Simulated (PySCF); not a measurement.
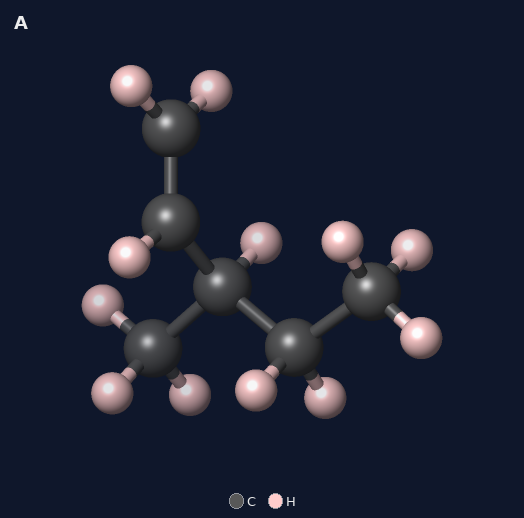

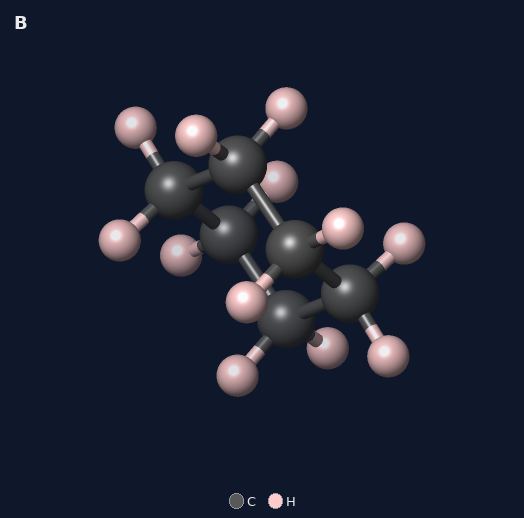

2 stationary structures of one formula. Geometries: PBE0-D3(BJ)/def2-SVP. Electronic energies: PBE0-D3(BJ)/def2-SVP (PySCF 2.14.0), without zero-point energy. No frequency run is at hand to confirm each as a minimum. Each is one conformer, not always the lowest.

How are they related?

Answer. They are constitutional isomers of C6H12: A `C=C[C@H](C)CC`, B `C1CCCCC1`.

Which structure is the most stable?

Answer. B is lowest; A lies 110.6 kJ/mol above it.

Cost: of two timed runs behind this (PBE0-D3(BJ)/def2-SVP geometry optimisation; inputs of 18 atoms), the shorter took 30 s of wall time and the longer 39 s, on one thread (processor not recorded).
